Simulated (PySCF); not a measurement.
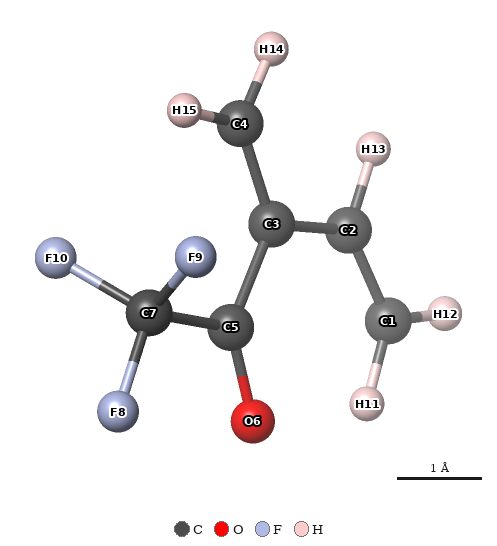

Figure 1. The structure (ball-and-stick view, seen at a tilt; atoms are numbered from 1 in the order of the input).

## C₆H₅F₃O: NMR shielding calculation

The run: NMR shielding calculation of C₆H₅F₃O. Method and program: GIAO PBE0/pcSseg-1 NMR shielding, non-relativistic, gas phase (PySCF 2.14.0).

The geometry comes from this level: GFN2-xTB, NEB image 8 of 0 to 8. It belongs to a series of runs on one base structure; here: NEB image 8 of 0 to 8. Figures and captions count atoms from 1; the log counts them from 0 in places.

### Input file
```
{"job": {"kind": "nmr", "xc": "PBE0", "basis": "pcSseg-1", "pop": false}, "charge": 0, "multiplicity": 1}
C      2.544300    -0.249300    -0.199400
C      1.620500     0.524300     0.357100
C      0.164900     0.389000     0.269300
C     -0.614000     1.285000     0.901600
C     -0.421500    -0.720700    -0.502300
O      0.167000    -1.576800    -1.105600
C     -1.986900    -0.787500    -0.537700
F     -2.392000    -1.825900    -1.263500
F     -2.525300    -0.930500     0.685200
F     -2.538200     0.310300    -1.082800
H      2.306300    -1.102600    -0.807500
H      3.590400    -0.037900    -0.052300
H      1.931800     1.370900     0.957000
H     -0.163900     2.087800     1.462000
H     -1.687800     1.272000     0.896800
```

The first line tells a small driver script what to run in PySCF; the rest is the geometry in Å.

Machine: 1 CPU thread, shared host.

Launched with:
```bash
OMP_NUM_THREADS=1 python <driver script> task.json out
```

### The program's output
```
coarse grid: 13960 points
cycle   1  E = -605.3142037832  dE =  1.751e+00  |g| = 1.178e+00  |ddm| = 3.727e+00
cycle   2  E = -604.5271481267  dE =  7.871e-01  |g| = 2.400e+00  |ddm| = 2.880e+00
cycle   3  E = -605.5495233217  dE = -1.022e+00  |g| = 3.175e-01  |ddm| = 2.338e+00
cycle   4  E = -605.5661749980  dE = -1.665e-02  |g| = 1.445e-01  |ddm| = 3.763e-01
cycle   5  E = -605.5699654640  dE = -3.790e-03  |g| = 3.209e-02  |ddm| = 1.383e-01
cycle   6  E = -605.5701783070  dE = -2.128e-04  |g| = 1.319e-02  |ddm| = 3.648e-02
cycle   7  E = -605.5702242131  dE = -4.591e-05  |g| = 3.377e-03  |ddm| = 1.305e-02
cycle   8  E = -605.5702263743  dE = -2.161e-06  |g| = 7.700e-04  |ddm| = 2.980e-03
final grid: 140128 points
cycle   9  E = -605.6601958711  dE = -3.682e-05  |g| = 1.218e-02  |ddm| = 3.737e-02
cycle  10  E = -605.6601153065  dE =  8.056e-05  |g| = 2.398e-02  |ddm| = 2.889e-02
cycle  11  E = -605.6602243664  dE = -1.091e-04  |g| = 2.689e-03  |ddm| = 2.106e-02
cycle  12  E = -605.6602259599  dE = -1.594e-06  |g| = 4.002e-04  |ddm| = 2.405e-03
cycle  13  E = -605.6602259791  dE = -1.918e-08  |g| = 2.278e-04  |ddm| = 4.431e-04
cycle  14  E = -605.6602259918  dE = -1.271e-08  |g| = 6.238e-05  |ddm| = 2.402e-04
cycle  15  E = -605.6602259927  dE = -9.327e-10  |g| = 1.398e-05  |ddm| = 6.314e-05
```

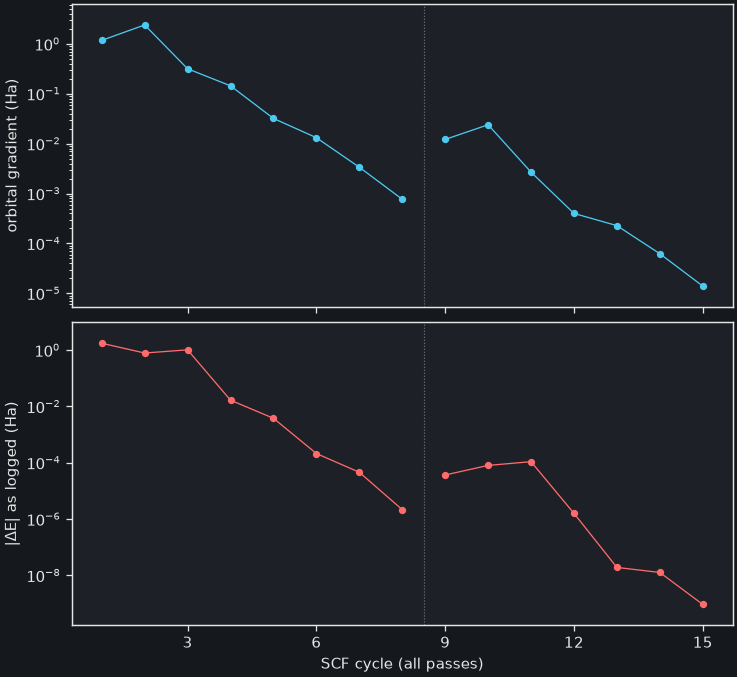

Figure 2. Convergence of the self-consistent field: orbital gradient and size of the energy change against the SCF cycle. The dotted line marks the change from a coarse to the final integration grid. The first 8 cycles use a coarse grid, the final grid takes over at cycle 9, and the field converges after 15 cycles in all.

```
converged SCF energy = -605.6602259927

GIAO shielding tensors (ppm)
atom      isotropic    diamagn.    paramagn.     s11        s22        s33       span
  0 C       54.095     254.272    -200.177    -57.339     47.446    172.176    229.515
  1 C       46.539     251.379    -204.840    -62.463     64.363    137.715    200.178
  2 C       46.114     263.597    -217.484    -58.179     37.521    158.999    217.178
  3 C       37.147     254.600    -217.453    -72.869     26.984    157.327    230.195
  4 C       -0.358     247.373    -247.731    -96.437     16.029     79.333    175.771
  5 O     -319.442     400.695    -720.137   -925.395   -405.565    372.635   1298.030
  6 C       61.140     248.093    -186.953     46.596     54.622     82.204     35.608
  7 F      267.715     467.953    -200.238    190.482    274.770    337.894    147.412
  8 F      245.700     474.932    -229.231    158.285    246.549    332.267    173.982
  9 F      245.623     474.961    -229.338    158.177    246.473    332.219    174.042
 10 H       24.287      32.069      -7.782     20.778     23.390     28.692      7.915
 11 H       25.758      27.760      -2.003     23.592     25.078     28.603      5.011
 12 H       25.191      31.319      -6.129     22.752     23.937     28.882      6.130
 13 H       24.964      30.940      -5.976     22.027     24.541     28.324      6.298
 14 H       24.591      31.245      -6.653     21.684     22.981     29.109      7.425
```

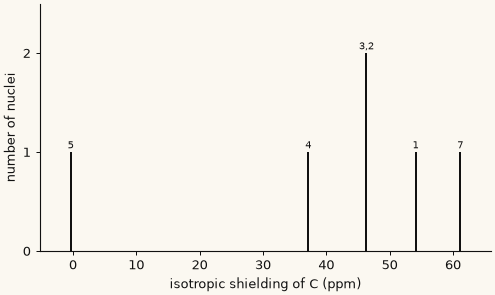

Figure 3. Isotropic shieldings of the carbon nuclei in this fixed geometry, labelled by atom number; shielding grows to the right, so chemical shift grows to the left. The least shielded is C5 (−0.4 ppm), the most shielded C7 (61.1 ppm).

### Summary

- outcome: converged
- total energy: −605.660226 hartree
- HOMO: −7.60 eV
- LUMO: −2.66 eV
- dipole moment: 3.23 D
- isotropic shielding, C: −0.4 to 61.1 ppm
- isotropic shielding, O: −319.4 ppm
- isotropic shielding, F: 245.6 to 267.7 ppm
- isotropic shielding, H: 24.3 to 25.8 ppm
- wall time: 83 s
- peak memory: 0.87 GiB

Hardware: one thread of Intel Xeon at 2.5 GHz. The machine was shared with other jobs.
